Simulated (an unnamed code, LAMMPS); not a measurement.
# Hybrid functionals on Al2O3 with crystalline order left by the classical run (115 atoms), part 2 of 4

What does exact exchange change in Al2O3 with crystalline order left by the classical run (115 atoms)?

unnamed code; Kohn-Sham DFT, PBE, PAW (set soft_2), plane waves.

The cell: 46 Al and 69 O. The quench rate of 25 K/ps far exceeds what a furnace or splat quench reaches. The network of bonds at the start is that of the classical potential that made the cell. The Brillouin zone is sampled at Γ only, in a cell whose shortest periodic width is 11 Å.

So far. Step 3 (Plane-wave single point): The r.m.s. force component of 0.96 eV/Å and the pressure of 14 GPa set the scale for the differences below.

**4. Functional HSE06**

HSE06 mixes in a quarter of exact exchange at short range, which counters self-interaction, at a higher cost.

This step: Kohn-Sham DFT, HSE06, PAW (set soft_2), plane waves (unnamed code).

input.yaml reads:

```yaml
crystal:
  lattice:
    - [10.62827, 0.0, 0.0]
    - [0.0, 10.62827, 0.0]
    - [0.0, 0.0, 10.62827]
  atoms:
    [... the 115 atom lines of step 3 ...]
kpoints:
  mp_grid: { grid: [1, 1, 1] }
hamiltonian:
  xc: hse06
scf:
  occupations: { method: fixed }
output:
  forces: true
  stress: true
  populations: true
  dos:
    method: { smearing: { sigma: 0.08 } }
    de: 0.1
    projected: { site_lists: { Al: [Al], O: [O] } }
  eigenvalues: true
```

Run with:

```
$ dft run input.yaml --threads 4 --pin off --max-ram 15872MiB --backend cpu --events-out ev --progress --plain --runs-dir out
```

What it wrote:

```text
Warning: output.stress: scf.convergence.dr2_threshold = 1e-7 eV (the SCF's general default) is looser than the 1.6e-9 eV advised for a printed stress (1e-10 eV for each atom of the cell: 115, of which 16 are counted). What an SCF threshold leaves in a stress goes as its square root, and in the free energy as the threshold itself, and one threshold admits the most on a small cell: [...]
Warning: output.stress: scf.exx.energy_threshold = 1e-6 eV is looser than the 1.6e-7 eV advised for a stress under a hybrid functional (1e-8 eV for each atom of the cell: 115, of which 16 are counted). Every SCF of the exchange loop can meet its threshold on dr2 while the loop round them stops early: [...]
exact exchange: scf.exx.singularity resolves to wigner_seitz, which cuts the screened interaction at the faces of the exchange supercell's Wigner-Seitz cell, so that each pair interacts once, at the shortest of its separations (the periodic images that this leaves out come, [...]
[...]
davidson cushion auto → on  (no smearing: the cushion is to keep the highest requested band from converging to the state above it; pin scf.eigensolver.cushion to override)
Crystal: 115 atoms, lattice volume = 1200.571 Å³
Basis set: ecut = 420 eV, 23583 PW (Γ), exchange–correlation on 144×144×144 points (8 copies of the dense FFT grid, shifted against one another)
Bands: 391, of which v1, the nominal top of the filled ones, is band 276 counted from 1 (275 counted from 0)
Symmetry: 1 space group operations
[...]
k-points: 1
[...]
SCF iter   1: F=—  HF=-64027.413599 eV  |F-HF|=—  |Δ(HF+E_count)|=         —  Δρ=2.61e-3  dr2=1.28e-1  ethr=1.77e-3  ⟨swp⟩=11.0  Hψ=2247  notcnv=0
[...]
SCF iter   4: F=-64027.428816 eV  HF=-64027.428646 eV  |F-HF|=1.71e-4  |Δ(HF+E_count)|=   3.93e-3  Δρ=2.96e-4  dr2=6.34e-4  ethr=6.03e-7  ⟨swp⟩=4.0  Hψ=1058  notcnv=0
SCF 1 stopped early in 4 iterations: F = -64027.428816 eV  dr2 = 6.34e-4
[...]
Exchange kernel: α = 0.2500, screened, ω = 0.2079 Å⁻¹, Wigner–Seitz truncation, v(0) = 933.8283 eV·Å³, q-mesh 1×1×1, nearest image of the exchange supercell L = 10.63 Å, pair-density grid 54×54×54, without the augmentation charges, whose exchange is taken in its separable form (sized by the pseudopotential files, [...]
Frozen-core exchange: fock
SCF iter   1: F=—  HF=-64042.750696 eV  |F-HF|=—  |Δ(HF+E_count)|=         —  Δρ=6.84e-3  dr2=3.94e-1  ethr=1.15e-6  ⟨swp⟩=11.0  Hψ=2309  notcnv=0
[...]
SCF iter   5: F=—  HF=-64042.776655 eV  |F-HF|=—  |Δ(HF+E_count)|=   1.69e-3  Δρ=1.73e-4  dr2=3.28e-4  ethr=1.15e-7  ⟨swp⟩=5.0  Hψ=1276  notcnv=0
SCF iter   6: F=-64042.776582 eV  HF=-64042.776590 eV  |F-HF|=7.98e-6  |Δ(HF+E_count)|=   6.43e-5  Δρ=3.73e-5  dr2=3.21e-5  ethr=5.54e-8  ⟨swp⟩=4.0  Hψ=959  notcnv=0
SCF 2 stopped early in 6 iterations: F = -64042.776582 eV  dr2 = 3.21e-5
  Residual-converged pass: ⟨swp⟩=4.0  Hψ=1179  notcnv=0  max |occ|·‖R‖ = 5.2e-6 eV (tolerance 6.7e-6 eV)  dr2=3.26e-5  dr2_onsite=1.99e-6  max |Δocc| = 0.0e0
[...]
hybrid outer 1: dexx = +1.914e-1 eV, tail = 2.41e-4 eV
[...]
Frozen-core exchange: fock
SCF iter   1: F=—  HF=-64042.775087 eV  |F-HF|=—  |Δ(HF+E_count)|=         —  Δρ=6.21e-5  dr2=3.62e-5  ethr=2.18e-7  ⟨swp⟩=7.0  Hψ=1054  notcnv=0
[...]
SCF iter   5: F=-64042.775081 eV  HF=-64042.775081 eV  |F-HF|=2.62e-10  |Δ(HF+E_count)|=   4.31e-9  Δρ=5.34e-7  dr2=3.21e-9  ethr=3.08e-12  ⟨swp⟩=5.0  Hψ=1079  notcnv=0
SCF 3 converged in 5 iterations: F = -64042.775081 eV  dr2 = 3.21e-9
[...]
hybrid outer 2: dexx = +2.239e-6 eV, tail = 4.21e-8 eV, Δε = 1.47e-3 eV (about 2.10e-5 eV left of the loop's levels), ΔF = 3.44e-3 eV/Å (tail 2.41e-4)
the search or the solves at the SCF's close seem to have found levels that the self-consistency loop had missed (the run counts 1). By its estimate they hold under 1e-12 electrons; where the run keeps them, the occupations were computed again with them
hybrid SCF converged: 2 outer / 11 inner (+4 warm-up), last move |dexx| = 2.24e-6 eV, tail = 4.21e-8 eV
Stability not checked: this state was not tested for a lower state beside it, because the functional holds exact exchange (a hybrid, or Hartree-Fock), whose exchange loop this test does not read (fock_operator; see scf.lower_state_search)
Free energy (F): -64042.775081 eV
Frozen-core exchange: fock
[...]
Internal energy: -64042.775081 eV  (E = F + TS)
E sigma→0 (E₀):  -64042.775081 eV
Fermi energy:    4.719933 eV
[...]
Σ components = -64042.775081   (vs F -64042.775081, Δ=-7.28e-12)
--- Forces (eV/Å), atoms counted from 1 ---
  atom   1  Al     0.24903357     0.11112953    -0.04539923
  atom   2  Al    -0.88412039     0.76797795    -0.94384377
  atom   3  Al     0.89180126     0.17289126     0.85567626
  atom   4  Al     0.55771587    -0.82062128     0.32473240
[...]
atom 115  O      0.46688470    -0.62952933    -1.01199769
  max |Σ_I F_I| component: 4.12e-4 eV/Å
--- Stress (GPa, compression-positive) ---
       10.947186       1.172818       0.094137
        1.172815       8.449111       0.254721
        0.094134       0.254714       3.579517
  P = ⅓ Tr σ = 7.6586 GPa (76.586 kbar)
--- Band table (eV) ---
[...]
--- Löwdin populations: 115 sites ---
  site symbol       q [e]
     0     Al      1.6205
     1     Al      1.6174
     2     Al      1.5673
[...]
114      O      6.8600
  spilling = 0.008903 (of n_electrons = 552.000000)
```

The job ended after 3.7 min (4 threads of Intel Xeon Platinum 8259CL at 2.50GHz (Skylake/Cascade Lake), shared host; peak memory 4 GiB).

The program notes that the exchange threshold is loose for the stress and the SCF threshold is loose for the stress.

Forces differ from the reference by 97 meV/Å r.m.s., 10 % of their size; the pressure by -6.0 GPa and the gap by +1.7 eV. It took 3.7 min and 15 cycles; the reference's time can't be set against it, since the two runs asked for unlike analyses.

Read from the output:

```yaml
free_energy: -64042.7751 eV
free_energy_per_atom: -556.8937 eV/atom
scf_cycles: 15
pressure: 7.659 GPa
r_m_s_force_component: 0.9585 eV/Å
longest_force: 3.272 eV/Å
fermi_energy: 4.72 eV
spacing_of_highest_filled_and_lowest_empty_level: 5.313 eV
spilling_of_the_projection: 0.008903
```

Length of the force by element and coordination:

| element | coordination | atoms | mean length of the force (eV/Å) | spread | least | most |
| --- | --- | --- | --- | --- | --- | --- |
| Al | all | 46 | 1.66 | 0.716 | 0.277 | 3.27 |
| Al | 4 | 25 | 1.89 | 0.681 | 1.01 | 3.27 |
| Al | 5 | 11 | 1.50 | 0.703 | 0.277 | 3.25 |
| Al | 6 | 10 | 1.26 | 0.581 | 0.375 | 2.24 |
| O | all | 69 | 1.4 | 0.669 | 0.305 | 3.26 |
| O | 2 | 7 | 2.15 | 0.636 | 1.13 | 3.15 |
| O | 3 | 47 | 1.31 | 0.593 | 0.305 | 2.97 |
| O | 4 | 15 | 1.33 | 0.693 | 0.654 | 3.26 |

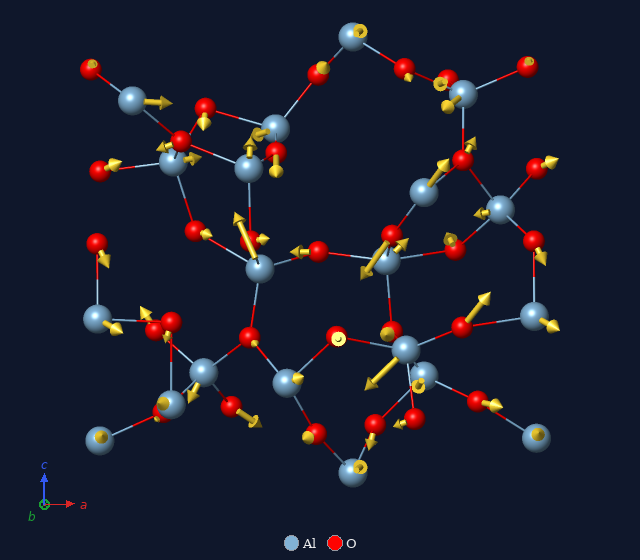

Forces as arrows; the longest in the cell is 3.27 eV/Å. Drawn is a slice 4 Å thick, seen along the normal of the ac plane.

Löwdin charges by element and coordination (they lack the spilled electrons, 0.043 e an atom on average):

| element | coordination | atoms | mean charge (e) | spread | least | most |
| --- | --- | --- | --- | --- | --- | --- |
| Al | all | 46 | 1.42 | 0.0403 | 1.32 | 1.48 |
| Al | 4 | 25 | 1.45 | 0.0168 | 1.42 | 1.48 |
| Al | 5 | 11 | 1.40 | 0.0247 | 1.37 | 1.44 |
| Al | 6 | 10 | 1.36 | 0.0209 | 1.32 | 1.40 |
| O | all | 69 | -0.873 | 0.0231 | -0.935 | -0.823 |
| O | 2 | 7 | -0.923 | 0.008 | -0.935 | -0.910 |
| O | 3 | 47 | -0.875 | 0.0117 | -0.907 | -0.851 |
| O | 4 | 15 | -0.847 | 0.0124 | -0.866 | -0.823 |

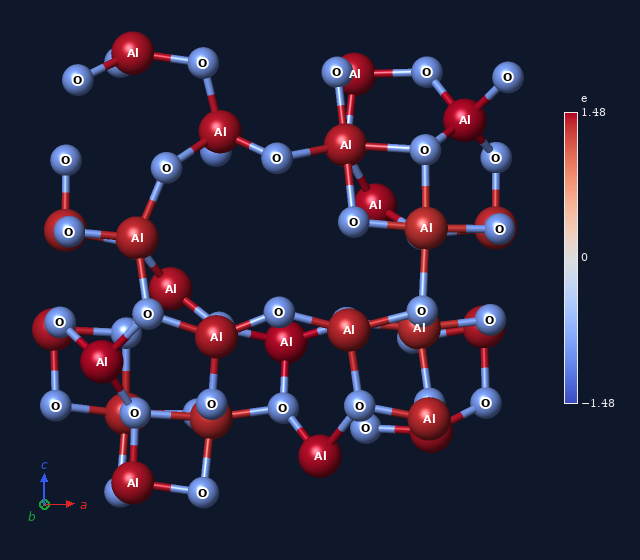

Atoms coloured by Löwdin charge. Drawn is a slice 4 Å thick, seen along the normal of the ac plane.

Density of states as counts of states in windows of 1 eV (from the Fermi level), total and the larger projections:

| from (eV) | to (eV) | total | O p | Al p |
| --- | --- | --- | --- | --- |
| -10 | -8 | 0.0 | 0.0 | 0.0 |
| -8 | -7 | 27.4 | 21.0 | 1.9 |
| -7 | -6 | 41.3 | 31.9 | 4.0 |
| -6 | -5 | 52.9 | 42.4 | 6.8 |
| -5 | -4 | 61.2 | 51.7 | 6.6 |
| -4 | -3 | 69.5 | 62.3 | 4.9 |
| -3 | -2 | 72.2 | 67.6 | 2.7 |
| -2 | -1 | 58.8 | 56.2 | 1.3 |
| -1 | 0 | 29.4 | 28.2 | 0.6 |
| 0 | 1 | 1.2 | 1.1 | 0.0 |
| 1 | 5 | 0.0 | 0.0 | 0.0 |

The curve was stored every 0.10 eV, coarse against its broadening of 0.08 eV, so these counts are rough.

With fixed occupations the program's Fermi level is the highest filled level; weight inside the gap is the broadening of levels at its edges.

Between -22 and -10 eV lie 138 more states.

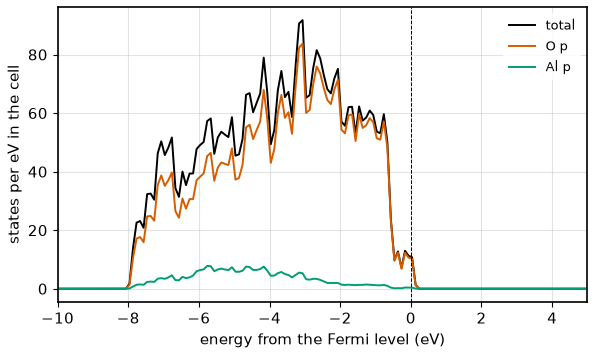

Total and projected density of states, with the broadening of the input.

The levels nearest the highest filled one (over half full), pooled over k-points and spins:

| level less the highest filled one (eV) | occupation |
| --- | --- |
| -0.672 | 2 |
| -0.638 | 2 |
| -0.547 | 2 |
| -0.368 | 2 |
| -0.165 | 2 |
| 0 | 2 |
| 5.31 | 0 |
| 6.62 | 0 |
| 6.68 | 0 |
| 7.25 | 0 |
| 7.33 | 0 |
| 7.54 | 0 |

**5. Functional r2SCAN (500 eV)**

The meta-GGA r2SCAN uses the kinetic energy density as well as the density and its gradient. Besides, the cutoff goes from 420 to 500 eV.

This step: Kohn-Sham DFT, r2SCAN, PAW (set soft_2), plane waves (unnamed code).

input.yaml: that of step 4 with these lines changed.

```diff
@@ -10,3 +10,3 @@
 hamiltonian:
-  xc: hse06
+  xc: r2scan
 scf:
```

What it wrote:

```text
[...]
Crystal: 115 atoms, lattice volume = 1200.571 Å³
Basis set: ecut = 500 eV, 30551 PW (Γ), exchange–correlation on 320×320×320 points (64 copies of the dense FFT grid, shifted against one another)
Bands: 391, of which v1, the nominal top of the filled ones, is band 276 counted from 1 (275 counted from 0)
Symmetry: 1 space group operations
[...]
k-points: 1
[...]
SCF iter   1: F=—  HF=-64262.581385 eV  |F-HF|=—  |Δ(HF+E_count)|=         —  Δρ=7.98e-3  dr2=8.64e-1  dr2_τ=7.98e0  ethr=1.77e-3  ⟨swp⟩=5.0  Hψ=1422  notcnv=0  defer=111
[...]
SCF iter   8: F=—  HF=-64266.957354 eV  |F-HF|=—  |Δ(HF+E_count)|=   9.63e-7  Δρ=3.90e-6  dr2=2.27e-7  dr2_τ=1.66e-8  ethr=5.05e-10  ⟨swp⟩=2.0  Hψ=518  notcnv=0  defer=106
SCF iter   9: F=-64266.957355 eV  HF=-64266.957355 eV  |F-HF|=2.88e-8  |Δ(HF+E_count)|=   1.49e-7  Δρ=2.57e-6  dr2=6.29e-8  dr2_τ=8.07e-9  ethr=1.81e-11  ⟨swp⟩=22.0  Hψ=2748  notcnv=0
SCF 1 converged in 9 iterations: F = -64266.957355 eV  dr2 = 6.29e-8
[...]
SCF converged after 9 iterations
Free energy (F): -64266.957355 eV
[...]
Internal energy: -64266.957355 eV  (E = F + TS)
E sigma→0 (E₀):  -64266.957355 eV
Fermi energy:    5.602539 eV
[...]
Σ components = -64266.957355   (vs F -64266.957355, Δ=0.00e0)
--- Forces (eV/Å), atoms counted from 1 ---
  atom   1  Al     0.20445317     0.08689087    -0.04294317
  atom   2  Al    -0.84222791     0.75096788    -0.93844779
  atom   3  Al     0.85790419     0.20430549     0.86482327
  atom   4  Al     0.53517596    -0.83208190     0.37539896
[...]
atom 115  O      0.49340042    -0.64739143    -0.97552936
  max |Σ_I F_I| component: 1.25e-3 eV/Å
--- Stress (GPa, compression-positive) ---
       11.407540       1.179907       0.098563
        1.179936       8.940968       0.185921
        0.098477       0.185923       3.858245
  P = ⅓ Tr σ = 8.0689 GPa (80.689 kbar)
--- Band table (eV) ---
[...]
--- Löwdin populations: 115 sites ---
  site symbol       q [e]
     0     Al      1.6111
     1     Al      1.6114
     2     Al      1.5653
[...]
114      O      6.8631
  spilling = 0.008810 (of n_electrons = 552.000000)
```

It took 39 s on 4 threads; peak memory 3.3 GiB.

Forces differ from the reference by 76 meV/Å r.m.s., 7.9 % of their size; the pressure by -5.6 GPa and the gap by +0.61 eV. It took 39 s and 9 cycles; the reference's time can't be set against it, since the two runs asked for unlike analyses.

**6. Functional LDA**

LDA has no gradient correction and tends to overbind.

This step: Kohn-Sham DFT, LDA, PAW (set soft_2), plane waves (unnamed code).

input.yaml: that of step 5 with these lines changed.

```diff
@@ -10,3 +10,3 @@
 hamiltonian:
-  xc: r2scan
+  xc: lda
 scf:
```

What it wrote:

```text
[...]
Crystal: 115 atoms, lattice volume = 1200.571 Å³
Basis set: ecut = 420 eV, 23583 PW (Γ)
Bands: 391, of which v1, the nominal top of the filled ones, is band 276 counted from 1 (275 counted from 0)
Symmetry: 1 space group operations
[...]
k-points: 1
[...]
SCF iter   1: F=—  HF=-62070.238288 eV  |F-HF|=—  |Δ(HF+E_count)|=         —  Δρ=1.49e-2  dr2=2.49e0  ethr=1.77e-3  ⟨swp⟩=5.0  Hψ=1418  notcnv=0  defer=112
[...]
SCF iter   9: F=—  HF=-62069.451494 eV  |F-HF|=—  |Δ(HF+E_count)|=   1.68e-7  Δρ=4.36e-6  dr2=1.78e-7  ethr=1.81e-11  ⟨swp⟩=22.0  Hψ=2692  notcnv=0
SCF iter  10: F=-62069.451494 eV  HF=-62069.451494 eV  |F-HF|=3.64e-11  |Δ(HF+E_count)|=   2.00e-8  Δρ=1.18e-6  dr2=1.64e-8  ethr=1.81e-11  ⟨swp⟩=4.0  Hψ=1106  notcnv=0
SCF 1 converged in 10 iterations: F = -62069.451494 eV  dr2 = 1.64e-8
[...]
SCF converged after 10 iterations
Free energy (F): -62069.451494 eV
[...]
Internal energy: -62069.451494 eV  (E = F + TS)
E sigma→0 (E₀):  -62069.451494 eV
Fermi energy:    5.608100 eV
[...]
Σ components = -62069.451494   (vs F -62069.451494, Δ=0.00e0)
--- Forces (eV/Å), atoms counted from 1 ---
  atom   1  Al     0.19660550     0.10287257    -0.04414207
  atom   2  Al    -0.81270724     0.72720573    -0.89302164
  atom   3  Al     0.84946712     0.15710761     0.78650354
  atom   4  Al     0.51491493    -0.80181109     0.36708505
[...]
atom 115  O      0.41431716    -0.70873517    -0.93265324
  max |Σ_I F_I| component: 1.19e-4 eV/Å
--- Stress (GPa, compression-positive) ---
        7.125013       1.097370       0.096181
        1.097370       4.674297       0.211730
        0.096181       0.211729       0.001988
  P = ⅓ Tr σ = 3.9338 GPa (39.338 kbar)
--- Band table (eV) ---
[...]
--- Löwdin populations: 115 sites ---
  site symbol       q [e]
     0     Al      1.7082
     1     Al      1.7072
     2     Al      1.6599
[...]
114      O      6.8005
  spilling = 0.008736 (of n_electrons = 552.000000)
```

The job ended after 15 s (4 threads; peak memory 1.6 GiB; 55 s of CPU time).

Forces differ from the reference by 106 meV/Å r.m.s., 11 % of their size; the pressure by -9.8 GPa and the gap by -0.13 eV.

**7. Functional HSE06, support functions**

HSE06 mixes in a quarter of exact exchange at short range, which counters self-interaction, at a higher cost. Besides, the program derives a nominal cutoff of 464 eV for this run, against the reference's 420 and the basis becomes support functions.

This step: Kohn-Sham DFT, HSE06, PAW (set soft_2), localised support functions (medium) (unnamed code).

input.yaml, the sections that differ from step 6:

```yaml
hamiltonian:
  xc: hse06
scf:
  occupations: { method: fixed }
  eigensolver: { kind: { support_functions: { accuracy: medium } } }
  max_iter: 150
output:
  forces: true
  stress: true
  populations: true
  dos:
    method: { smearing: { sigma: 0.08 } }
    de: 0.1
    projected: { site_lists: { Al: [Al], O: [O] } }
# crystal, kpoints: as in step 6
```

What it wrote:

```text
Warning: scf.eigensolver.kind.support_functions: disabling space-group detection — the functions' gradient is summed over unrotated k-points, so no spatial operation reduces the k-mesh or symmetrises the density; time reversal is kept, so that k and −k are solved as one point where they differ and the mesh holds both, and exact exchange and, on two spinor components, a DFT+U term hold to it where the run has them: [...]
Warning: basis.ecutwfc = 464 eV, auto-derived: no grid that the accuracy of the support functions lays serves the files at the lower one that their records recommend; a deck with other species or settings can derive another value
settings of this run that can trade accuracy for cost: scf.eigensolver.kind.support_functions [...]
[...]
Crystal: 115 atoms, lattice volume = 1200.571 Å³
Basis set: ecut = 464 eV, 27201 PW (Γ), exchange–correlation on 150×150×150 points (8 copies of the dense FFT grid, shifted against one another)
Bands: 332, of which v1, the nominal top of the filled ones, is band 276 counted from 1 (275 counted from 0)
Symmetry: 1 space group operations
k-points: 1
[...]
Eigensolver: Support functions (medium, 60×60×60 points, laid for a spacing of at most 0.183426 Å, radius 3.738055 Å, 1 species' potentials softened for the grid, 2 wholly corrected for its errors in the mean over positions, 2 with the egg-box correction, [...]
[...]
Frozen-core exchange: fock
SCF iter   1: F=—  HF=-64047.019768 eV  |F-HF|=—  |Δ(HF+E_count)|=         —  Δρ=1.56e-1  dr2=2.80e2  ethr=1.00e-1
[...]
SCF iter  12: F=—  HF=-64043.255782 eV  |F-HF|=—  |Δ(HF+E_count)|=   1.62e-3  Δρ=2.55e-5  dr2=4.69e-6  ethr=3.41e-9  κ⁻¹=1.4e-7(r=8)
SCF iter  13: F=-64043.257006 eV  HF=-64043.257006 eV  |F-HF|=5.32e-8  |Δ(HF+E_count)|=   1.22e-3  Δρ=6.07e-6  dr2=2.39e-7  ethr=8.50e-10
No other occupation of the levels around the gap (5.313 eV) was tried. Of the excitations found among 13 occupied and 13 unoccupied levels over 9.46 eV the one that comes closest to being self-consistent, from an occupied level near O atom 77 (97 % of it band 275) into an unoccupied one near O atom 66 (100 % of it band 276), [...]
SCF 1 converged in 13 iterations: F = -64043.270046 eV  dr2 = 2.39e-7
[...]
output.dos: on the support functions the solved levels are converged up to 9.928 eV from the Fermi level, so that the curves end at 9.437 eV, below the run's highest bands: a larger scf.n_extra_bands or scf.max_iter (beside forces or a stress its default or more) can extend them
SCF converged after 13 iterations
[...]
Free energy (F): -64043.270046 eV
Frozen-core exchange: fock
[...]
Internal energy: -64043.270046 eV  (E = F + TS)
E sigma→0 (E₀):  -64043.270046 eV
Fermi energy:    4.719428 eV
[...]
Σ components = -64043.270046   (vs F -64043.270046, Δ=0.00e0)
Long-range exchange: its coarse grid errs by some 1.1e-4 eV a cell, by an estimate without the compensation charges of PAW files and what lies past its reach
--- Forces (eV/Å), atoms counted from 1 ---
  atom   1  Al     0.24987040     0.11169179    -0.04526732
  atom   2  Al    -0.88490659     0.76839657    -0.94347893
  atom   3  Al     0.89275992     0.17255995     0.85467320
  atom   4  Al     0.55778172    -0.82107308     0.32629236
[...]
atom 115  O      0.46619337    -0.63159166    -1.01297542
  max |Σ_I F_I| component: 1.27e-3 eV/Å
--- Stress (GPa, compression-positive) ---
       10.915242       1.172179       0.093336
        1.172178       8.421383       0.254862
        0.093332       0.254855       3.550612
  P = ⅓ Tr σ = 7.6291 GPa (76.291 kbar)
--- Band table (eV) ---
[...]
guard bands above this table: 23 of the run's 332 bands (output.publish_guard_bands: true publishes all)
--- Löwdin populations: 115 sites ---
  site symbol       q [e]
     0     Al      1.6210
     1     Al      1.6178
     2     Al      1.5677
[...]
114      O      6.8594
  spilling = 0.008941 (of n_electrons = 552.000000)
[...]
```

Elapsed: 14 min, on 4 threads; peak memory 12 GiB; 56 min of CPU time.

The program notes that the band table was not solved further than the SCF left it and it switched symmetry off.

Keys that differ from the reference: hamiltonian.xc = "hse06", support_functions.accuracy = "medium" and scf.max_iter = 150.

Forces differ from the reference by 97 meV/Å r.m.s., 10 % of their size; the pressure by -6.1 GPa and the gap by +1.7 eV. It took 14 min and 13 cycles; the reference's time can't be set against it, since the two runs asked for unlike analyses. The two runs also began from different starting densities, which bears on cycles and time. Against plane waves with the same functional the forces differ by 0.77 meV/Å r.m.s.

(Continued in part 3 of 4.)

[Logs are printed without paths, hosts, clocks, repeated set-up lines and the standing remarks that a program may print on its own settings, such as how far it seeks lower states.]

[Hosts, paths, dates, database ids (printed as entryN), source tags and the programs' standing remarks are cut or masked in the printed files.]
